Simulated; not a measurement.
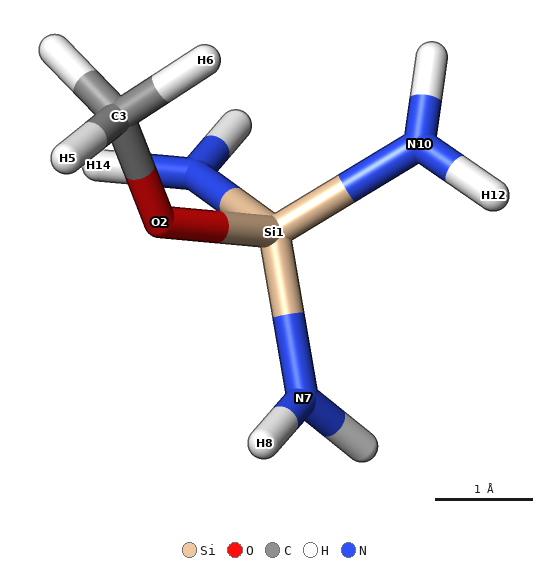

**Figure 1.** The starting structure (stick view, seen at a tilt; atoms are numbered from 1 in the order of the input).

# CH$_{9}$N$_{3}$OSi: molecular dynamics (part 1 of 3)

System: CH$_{9}$N$_{3}$OSi.
Method: RKS B3LYP/6-31G.

One setting was made poor on purpose. It belongs to a series of runs on one base structure; here: dynamics from the last frame of an earlier run. Figures and captions count atoms from 1; the log counts them from 0 in places.

Output
```
Engine: dft, aarch64-unknown-linux-gnu
Functional definition: B3LYP
  parameter a0 = 0.2
  parameter ax = 0.72
  parameter ac = 0.81
  exchange = (1 - a0 - ax)*slater_x + ax*b88_x + a0*exact_x
  correlation = (1 - ac)*vwn_rpa_c + ac*lyp_c
1110 factors; integrals over basis functions are off by at most 1.6e-4 eV
mean field evaluation 1: about -15559.4254 eV, gradient 9.7e1 eV
mean field evaluation 2: about -15542.7714 eV, gradient 1.3e2 eV
mean field evaluation 4: about -15577.8112 eV, gradient 6.5e0 eV
mean field evaluation 8: about -15577.9330 eV, gradient 5.4e-2 eV
mean field evaluation 16: about -15577.9330 eV, gradient 5.2e-6 eV
mean field -15577.93300946 eV, -572.4784789953 hartree, gradient 5.2e-6 eV, S^2 0.000000; 0 other end points of the search recorded, 0 dependent functions left out
the calculation of the forces begins
reference -15577.93326161 eV, -572.4784882618 hartree; 29, 29 occupied and 47, 47 virtual orbitals, 1110 factors
md step     0: t =     0.00 fs  T =   500.0 K  F+E_penalty+E_count = -15577.93300946 eV  E_kin = 0.840190 eV  conserved = -15577.09281946 eV  (27 SCF iters)
these checks for a lower state are left out or cut short: starts, cluster_reference, orbital_swaps, neighbouring_geometries, increment
1110 factors; integrals over basis functions are off by at most 1.9e-4 eV
mean field -15576.79901323 eV, -572.4368054026 hartree, gradient 2.2e-5 eV, S^2 0.000000; 0 other end points of the search recorded, 0 dependent functions left out
[... from here on the field's lines of each further geometry are left out, up to the last ...]
md step     1: t =     3.00 fs  T =   740.3 K  F+E_penalty+E_count = -15576.79901323 eV  E_kin = 1.243931 eV  conserved = -15575.55494804 eV  (29 SCF iters)
md step     2: t =     6.00 fs  T =  1429.2 K  F+E_penalty+E_count = -15572.84839950 eV  E_kin = 2.401671 eV  conserved = -15570.44414488 eV  (35 SCF iters)
md step     3: t =     9.00 fs  T =   721.2 K  F+E_penalty+E_count = -15570.58287959 eV  E_kin = 1.211941 eV  conserved = -15569.36162178 eV  (39 SCF iters)
md step     4: t =    12.00 fs  T =   818.4 K  F+E_penalty+E_count = -15570.20289085 eV  E_kin = 1.375169 eV  conserved = -15568.81182812 eV  (33 SCF iters)
md step     5: t =    15.00 fs  T =  2899.3 K  F+E_penalty+E_count = -15573.48802313 eV  E_kin = 4.871881 eV  conserved = -15568.57579200 eV  (35 SCF iters)
md step     6: t =    18.00 fs  T = 285494.1 K  F+E_penalty+E_count = -15531.71907624 eV  E_kin = 479.738557 eV  conserved = -14974.50729024 eV  (33 SCF iters)
md step     7: t =    21.00 fs  T = 757972.2 K  F+E_penalty+E_count = -15545.24304961 eV  E_kin = 1273.681368 eV  conserved = -13284.24106395 eV  (93 SCF iters)
md step     8: t =    24.00 fs  T = 321253.8 K  F+E_penalty+E_count = -15539.16883691 eV  E_kin = 539.828387 eV  conserved = -13132.49329140 eV  (119 SCF iters)
md step     9: t =    27.00 fs  T = 129564.3 K  F+E_penalty+E_count = -15542.45861784 eV  E_kin = 217.717308 eV  conserved = -13132.58502677 eV  (93 SCF iters)
md step    10: t =    30.00 fs  T = 64567.4 K  F+E_penalty+E_count = -15543.92590161 eV  E_kin = 108.497786 eV  conserved = -13125.64553396 eV  (645 SCF iters)
md step    11: t =    33.00 fs  T = 45198.2 K  F+E_penalty+E_count = -15540.38591168 eV  E_kin = 75.950115 eV  conserved = -13096.48800612 eV  (109 SCF iters)
md step    12: t =    36.00 fs  T = 33631.4 K  F+E_penalty+E_count = -15537.88017087 eV  E_kin = 56.513546 eV  conserved = -13075.74944076 eV  (153 SCF iters)
md step    13: t =    39.00 fs  T = 20167.5 K  F+E_penalty+E_count = -15538.76137368 eV  E_kin = 33.889004 eV  conserved = -13076.06854521 eV  (207 SCF iters)
md step    14: t =    42.00 fs  T = 13346.7 K  F+E_penalty+E_count = -15540.54350544 eV  E_kin = 22.427585 eV  conserved = -13076.21189400 eV  (166 SCF iters)
md step    15: t =    45.00 fs  T = 10821.0 K  F+E_penalty+E_count = -15537.49732133 eV  E_kin = 18.183449 eV  conserved = -13068.74530238 eV  (162 SCF iters)
md step    16: t =    48.00 fs  T = 15258.0 K  F+E_penalty+E_count = -15536.11307012 eV  E_kin = 25.639185 eV  conserved = -13050.96190354 eV  (165 SCF iters)
md step    17: t =    51.00 fs  T =  9882.0 K  F+E_penalty+E_count = -15534.84642204 eV  E_kin = 16.605582 eV  conserved = -13050.62823368 eV  (193 SCF iters)
md step    18: t =    54.00 fs  T =  7790.0 K  F+E_penalty+E_count = -15533.83736507 eV  E_kin = 13.090182 eV  conserved = -13047.66973429 eV  (158 SCF iters)
md step    19: t =    57.00 fs  T =  5124.3 K  F+E_penalty+E_count = -15533.18508252 eV  E_kin = 8.610789 eV  conserved = -13047.74296976 eV  (155 SCF iters)
md step    20: t =    60.00 fs  T =  4134.7 K  F+E_penalty+E_count = -15533.99153962 eV  E_kin = 6.947825 eV  conserved = -13047.66439598 eV  (153 SCF iters)
md step    21: t =    63.00 fs  T =  4437.6 K  F+E_penalty+E_count = -15536.58947230 eV  E_kin = 7.456820 eV  conserved = -13047.50369685 eV  (150 SCF iters)
md step    22: t =    66.00 fs  T = 32645.0 K  F+E_penalty+E_count = -15525.15640656 eV  E_kin = 54.855956 eV  conserved = -12978.03676201 eV  (167 SCF iters)
md step    23: t =    69.00 fs  T = 121476.8 K  F+E_penalty+E_count = -15530.51226454 eV  E_kin = 204.127252 eV  conserved = -12769.01192606 eV  (547 SCF iters)
md step    24: t =    72.00 fs  T = 64801.4 K  F+E_penalty+E_count = -15531.79895997 eV  E_kin = 108.891003 eV  conserved = -12768.48518587 eV  (304 SCF iters)
md step    25: t =    75.00 fs  T = 34994.6 K  F+E_penalty+E_count = -15531.61797582 eV  E_kin = 58.804280 eV  conserved = -12767.53817782 eV  (639 SCF iters)
md step    26: t =    78.00 fs  T = 19577.1 K  F+E_penalty+E_count = -15530.43492926 eV  E_kin = 32.896912 eV  conserved = -12767.47448604 eV  (3385 SCF iters)
md step    27: t =    81.00 fs  T = 11965.2 K  F+E_penalty+E_count = -15530.36444607 eV  E_kin = 20.106125 eV  conserved = -12767.46086942 eV  (500 SCF iters)
md step    28: t =    84.00 fs  T =  8270.1 K  F+E_penalty+E_count = -15531.53378007 eV  E_kin = 13.896890 eV  conserved = -12767.48298922 eV  (327 SCF iters)
md step    29: t =    87.00 fs  T =  5240.5 K  F+E_penalty+E_count = -15530.97818258 eV  E_kin = 8.806010 eV  conserved = -12767.56988036 eV  (347 SCF iters)
md step    30: t =    90.00 fs  T =  5028.6 K  F+E_penalty+E_count = -15530.83558156 eV  E_kin = 8.449904 eV  conserved = -12764.63672678 eV  (289 SCF iters)
md step    31: t =    93.00 fs  T =  3134.7 K  F+E_penalty+E_count = -15529.99751942 eV  E_kin = 5.267567 eV  conserved = -12764.68436174 eV  (470 SCF iters)
md step    32: t =    96.00 fs  T =  2462.3 K  F+E_penalty+E_count = -15530.40015213 eV  E_kin = 4.137546 eV  conserved = -12764.73658502 eV  (593 SCF iters)
md step    33: t =    99.00 fs  T =  2012.1 K  F+E_penalty+E_count = -15530.93887494 eV  E_kin = 3.381106 eV  conserved = -12764.91988826 eV  (486 SCF iters)
md step    34: t =   102.00 fs  T =  1274.3 K  F+E_penalty+E_count = -15530.14707871 eV  E_kin = 2.141324 eV  conserved = -12764.60296244 eV  (230 SCF iters)
md step    35: t =   105.00 fs  T =  1409.0 K  F+E_penalty+E_count = -15531.35555044 eV  E_kin = 2.367717 eV  conserved = -12764.98604204 eV  (190 SCF iters)
md step    36: t =   108.00 fs  T =  1287.2 K  F+E_penalty+E_count = -15531.60909496 eV  E_kin = 2.162967 eV  conserved = -12764.87417103 eV  (139 SCF iters)
md step    37: t =   111.00 fs  T =  1251.7 K  F+E_penalty+E_count = -15531.99865175 eV  E_kin = 2.103394 eV  conserved = -12764.80880313 eV  (154 SCF iters)
md step    38: t =   114.00 fs  T =  1650.1 K  F+E_penalty+E_count = -15533.42781577 eV  E_kin = 2.772728 eV  conserved = -12764.99879012 eV  (151 SCF iters)
md step    39: t =   117.00 fs  T = 10932.0 K  F+E_penalty+E_count = -15527.19704583 eV  E_kin = 18.369915 eV  conserved = -12740.61191659 eV  (147 SCF iters)
the calculation of the forces begins
reference -15531.10842065 eV, -570.7577070954 hartree; 29, 29 occupied and 47, 47 virtual orbitals, 1111 factors
1111 factors; integrals over basis functions are off by at most 1.3e-4 eV
mean field evaluation 1280: about -15504.4643 eV, gradient 2.7e1 eV
mean field evaluation 1312: about -15506.8793 eV, gradient 2.0e1 eV
mean field evaluation 1344: about -15531.1012 eV, gradient 1.6e-2 eV
mean field evaluation 1376: about -15529.5885 eV, gradient 1.6e1 eV
mean field evaluation 1408: about -15531.1071 eV, gradient 1.2e-2 eV
mean field evaluation 1440: about -15531.0976 eV, gradient 2.2e-1 eV
mean field evaluation 1472: about -15528.2001 eV, gradient 1.9e1 eV
mean field evaluation 1504: about -15531.0571 eV, gradient 1.7e-1 eV
mean field evaluation 1536: about -15531.1008 eV, gradient 2.8e-1 eV
mean field -15531.10718435 eV, -570.7576616622 hartree, gradient 2.0e-8 eV, S^2 0.000000; 10 other end points of the search recorded, 0 dependent functions left out
the calculation of the forces begins
reference -15531.10842065 eV, -570.7577070954 hartree; 29, 29 occupied and 47, 47 virtual orbitals, 1111 factors
md step    40: t =   120.00 fs  T = 45496.3 K  F+E_penalty+E_count = -15531.10718435 eV  E_kin = 76.450989 eV  conserved = -12672.37313749 eV  (2343 SCF iters)
```

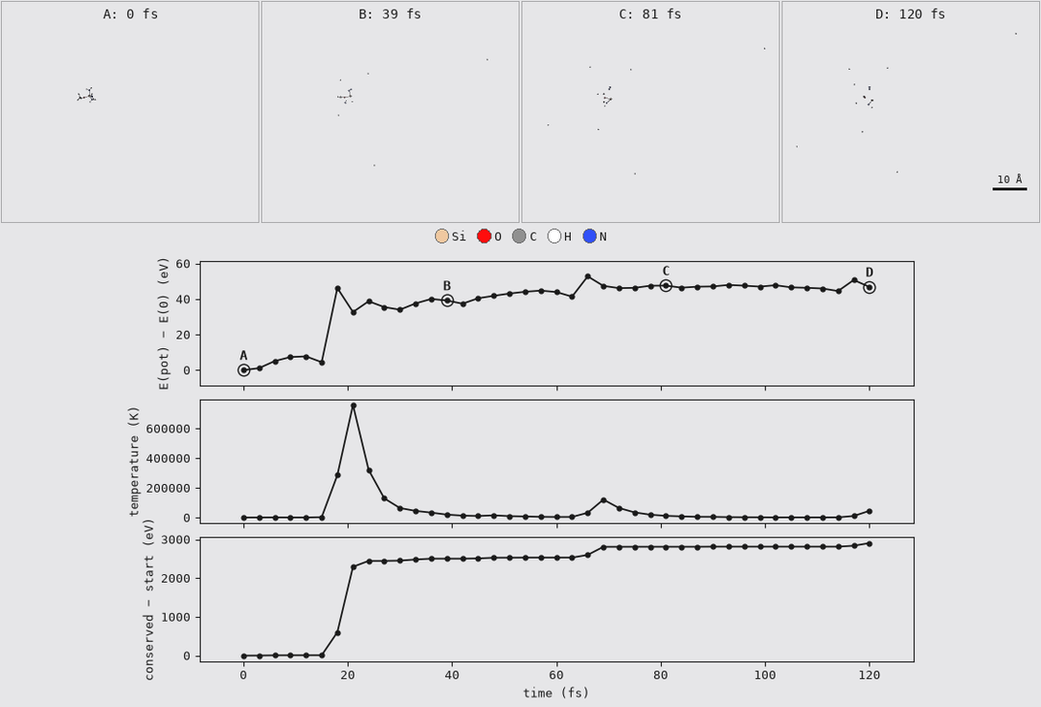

**Figure 2.** Frames of the molecular dynamics (ball-and-stick, seen at a tilt) above the curves, on which the letters mark them. The trajectory kept here has 41 frames over 120 fs. The temperature starts at 500 K, ranges from 500 to 757972 K and averages 18261 K over the second half. The potential energy ends 46.826 eV above its first value. The conserved quantity stays within 2900 eV. After an unweighted best fit of the last frame on the first, the root-mean-square displacement is 16.75 Å, and H9 has moved furthest (45.71 Å).

```
Total energy: -15531.10842065 eV, -570.7577070954 hartree
Atom 0 at     0.999146     0.505066     0.470432 Å, force     1.173982     0.232790    -0.962963 eV/Å
Atom 1 at    -0.926823    -0.530611     1.453050 Å, force    -1.284397    -0.179929     0.011037 eV/Å
Atom 2 at    -1.768316     0.151923     1.015755 Å, force    -0.280175    -0.306856     0.495795 eV/Å
Atom 3 at    -1.316393    -8.284313    30.348795 Å, force     0.000057     0.000040    -0.000217 eV/Å
Atom 4 at     3.785498     4.661957     9.080084 Å, force    -0.005906    -0.008249    -0.014937 eV/Å
Atom 5 at    -5.182458    -3.121656     0.789223 Å, force    -0.005493    -0.033512    -0.003555 eV/Å
Atom 6 at     0.963581     0.768181     2.136258 Å, force     0.433305     0.446668     0.816479 eV/Å
Atom 7 at     7.234783    -7.221742     5.823820 Å, force    -0.001981     0.001192    -0.003539 eV/Å
Atom 8 at    17.593925     5.747297   -45.529961 Å, force    -0.000056    -0.000040     0.000216 eV/Å
Atom 9 at    -1.791566    -1.339723    -1.911349 Å, force     0.522775    -0.379433     0.462022 eV/Å
Atom 10 at    -9.990550    13.600537    -1.625860 Å, force     0.002067     0.001040     0.000717 eV/Å
Atom 11 at    10.816380    24.067118     5.571415 Å, force    -0.002070    -0.001040    -0.000715 eV/Å
Atom 12 at    -1.072010    -1.735415    -1.143223 Å, force    -0.561999     0.192875    -0.807768 eV/Å
Atom 13 at    -6.559641    -9.282466     0.148984 Å, force     0.007959     0.035515     0.003699 eV/Å
Atom 14 at    -1.240993    -2.485203    -9.825536 Å, force     0.001933    -0.001059     0.003729 eV/Å
Dipole moment:    -0.167359    -0.145889    -0.332308 e Å
```

Trajectory as extended XYZ (Å, eV, eV/Å), 31 of the 41 frames kept, from step=0 to step=40
```
15
Properties=species:S:1:pos:R:3:forces:R:3 step=0 time_fs=0.0 energy=-15577.93301 temperature=500.0
Si   -0.0311   -0.0170   -0.1203    0.0416  -0.1568  -0.0767
O    -0.0926   -0.3717    1.5631   -0.3121   0.1956   0.9685
C    -1.1486   -0.2316    2.5713   -0.1508   0.0486  -1.0954
H    -1.8762   -1.0715    2.4541    0.3660   0.4689   0.2697
H    -0.6761   -0.2626    3.5655   -0.1688   0.0193  -0.3301
H    -1.6951    0.7328    2.4163    0.3103  -0.5600   0.3012
N     1.7052    0.2319   -0.2275   -1.3993   0.3378  -0.6439
H     2.2031    0.2733    0.6262    0.7461  -0.0359   0.6156
H     2.1782    0.4135   -1.0909    0.3656  -0.0343  -0.0683
N    -0.9117    1.3724   -0.7701    2.6013   0.1232   0.7388
H    -1.8313    1.3239   -1.1214   -0.9462   0.3709  -0.3970
H    -0.3464    2.2388   -0.8118   -1.1996  -0.6174  -0.1890
N    -0.7248   -1.4408   -0.8621   -0.7647   0.2870  -0.4643
H    -0.8286   -2.2450   -0.2688    0.0462  -0.4025  -0.1074
H    -1.2632   -1.4572   -1.7302    0.4644  -0.0445   0.4783
15
Properties=species:S:1:pos:R:3:forces:R:3 step=1 time_fs=3.0 energy=-15576.79901 temperature=740.3
Si   -0.0383   -0.0141   -0.1173    0.9942  -0.6695  -0.3375
O    -0.1149   -0.3738    1.5542   -0.1983   0.4625   0.6144
C    -1.1415   -0.2357    2.5593    1.4171   2.9190   1.5598
H    -1.7626   -1.0802    2.5045   -1.1473  -1.3210   0.2729
H    -0.5456   -0.2033    3.6119   -1.6961   0.0230  -2.3031
H    -1.8311    0.7478    2.4455    1.6570  -1.9608   0.2361
N     1.7083    0.2451   -0.2386   -6.9514  -1.4997   6.1861
H     2.2072    0.2954    0.5806    1.2305  -0.0838   2.3302
H     2.1733    0.4092   -0.9588    5.0185   1.7080  -8.4315
N    -0.8826    1.3612   -0.7659    3.7960   1.8182   0.9613
H    -1.7815    1.3191   -1.0918   -2.6539   0.2041  -0.9651
H    -0.3814    2.2994   -0.7730   -1.2791  -1.8216  -0.1047
N    -0.7307   -1.4567   -0.8594    0.0574   2.9040  -1.3987
H    -0.8799   -2.2081   -0.2866   -0.3638  -2.5151   1.4720
H    -1.2304   -1.4403   -1.7335    0.1192  -0.1674  -0.0921
15
Properties=species:S:1:pos:R:3:forces:R:3 step=3 time_fs=9.0 energy=-15570.58288 temperature=721.2
Si   -0.0467   -0.0174   -0.1147    1.0460  -1.8163  -0.2015
O    -0.1601   -0.3701    1.5425    0.6318   0.2577  -0.7028
C    -1.1126   -0.2218    2.5566   -0.5857  -3.4737  -0.6657
H    -1.6678   -1.1962    2.6733    0.3061   0.6246   0.0006
H    -0.5645   -0.0752    3.4044    1.3359   0.4559   2.8290
H    -1.8384    0.5100    2.4997   -1.5277   2.1363  -0.8518
N     1.6640    0.2619   -0.1857    0.9403   0.6584  -4.0413
H     2.2524    0.3027    0.5830    1.9472   0.0645   1.4165
H     2.7619    0.6106   -1.7830   -2.3616  -0.7340   3.2713
N    -0.8270    1.3211   -0.7583    1.6465   6.7706  -0.1944
H    -1.7489    1.3405   -1.0594   -2.1215   0.1418  -0.7297
H    -0.4235    2.7366   -0.7087   -1.2043  -5.7443  -0.0700
N    -0.7458   -1.4698   -0.8484   -0.9487   2.6449  -3.7319
H    -0.9618   -2.2494   -0.3207   -0.3761  -1.9065   1.2676
H    -1.1837   -1.4666   -1.8385    1.2719  -0.0801   2.4043
15
Properties=species:S:1:pos:R:3:forces:R:3 step=4 time_fs=12.0 energy=-15570.20289 temperature=818.4
Si   -0.0477   -0.0270   -0.1145    1.2289  -1.5598  -0.2710
O    -0.1785   -0.3654    1.5324    0.4788  -0.1334  -0.1971
C    -1.1053   -0.2501    2.5497    0.7999   5.1082   3.1607
H    -1.5617   -1.1360    2.7680   -1.5159  -2.7469   0.4193
H    -0.4529    0.0306    3.5925   -1.9227  -0.4402  -2.5638
H    -1.9839    0.6100    2.4309    2.2469  -1.8914   0.0545
N     1.6656    0.2787   -0.1852    2.6290   0.7944  -2.7373
H     2.3550    0.3006    0.5526    0.1815  -0.1322  -0.1594
H     2.7196    0.6058   -1.7308   -2.5494  -0.7715   3.3793
N    -0.8138    1.3229   -0.7621    2.9022   6.4555   0.3064
H    -1.7206    1.3613   -1.0364   -3.4853   0.1981  -1.1215
H    -0.4242    2.7745   -0.6802   -1.0458  -5.6940  -0.1610
N    -0.7610   -1.4687   -0.8544    1.5594   1.9811   3.7222
H    -0.9933   -2.2754   -0.3543   -0.0561  -1.1825   1.2206
H    -1.0706   -1.5022   -1.7252   -1.4514   0.0145  -5.0518
```

Timing: the B3LYP/6-31G dynamics run behind this (15 atoms in its input) took 13 min on one thread of Arm Neoverse V2, with a peak memory of 0.22 GiB. Command: `dft run input.yaml --threads 1 --pin off --max-ram 2048MiB --backend cpu --events-out ev --progress --plain --runs-dir out`. The host was shared with other jobs. The program was a development build.
